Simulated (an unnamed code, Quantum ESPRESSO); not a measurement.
# WSi2N4, 2 layers, AA stacking: the gap along the path at a withheld member of a series

How the rows were computed: Quantum ESPRESSO 7.5, PBE, GBRV ultrasoft. Cell and atoms are relaxed without a field with a D3(BJ) correction and then held. Sawtooth field with dipole correction, 17 Å of vacuum in the starting cell, Fermi-Dirac smearing of 0.002 Ry; bands along a path at each field. The series steps the field along the normal.

```tsv
field along the normal	gap along the path (eV)
0 V/Å	2.327
0.05 V/Å	2.255
0.1 V/Å	2.132
0.2 V/Å	1.855
0.4 V/Å	1.262
```

One more run was made and is withheld. What is the gap along the path at 0.3 V/Å?

**Fit.** The rows at 0.2 V/Å and 0.4 V/Å give a slope of (1.262 − (1.855))/(0.4 − (0.2)) = −2.965, so a straight line gives 1.558 eV. A parabola through these and the row at 0.1 V/Å gives 1.565 eV.

What the calculation gave: 1.563 eV. The line misses by −0.004 and the parabola by +0.002 eV. Both misses are under 5 % of the step from the nearer row.

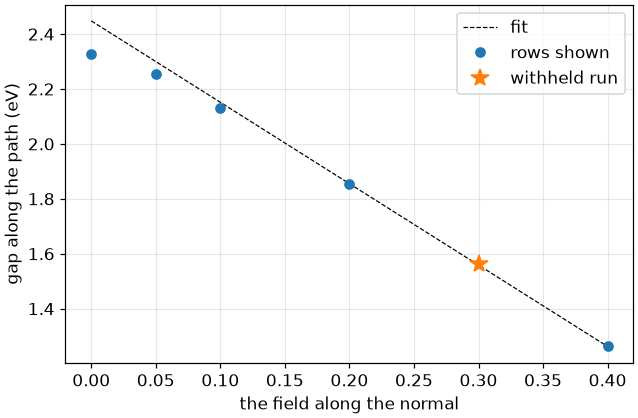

The rows shown, the fit and the withheld run.

**Limits.** Ions are held; semilocal gaps are too small; in strong fields empty levels can belong to the vacuum; one stacking. Members without a usable value, or on the other side of zero field or charge, are not listed.

Wall times in the study that this comes from, which may hold more runs than are used here (PBE, Si2WN4, 14 atoms), all on 4 MPI ranks of Arm Neoverse V1, shared host:

| program | run | k-mesh | cutoff | runs | wall time |
| --- | --- | --- | --- | --- | --- |
| Quantum ESPRESSO's pw.x | SCF | 12×12×1 | 40 Ry | 11 | 3.5 to 13 min each |
| Quantum ESPRESSO's pp.x | post-processing | – | – | 11 | 1.3 s each |
| Quantum ESPRESSO's pw.x | bands at fixed density | – | 40 Ry | 11 | 73 to 85 s each |

Each time is that of one step. Some steps read the files of earlier runs, which need not all be listed here.

[Logs are printed without paths, hosts, clocks, repeated set-up lines and the standing remarks that a program may print on its own settings, such as how far it seeks lower states.]
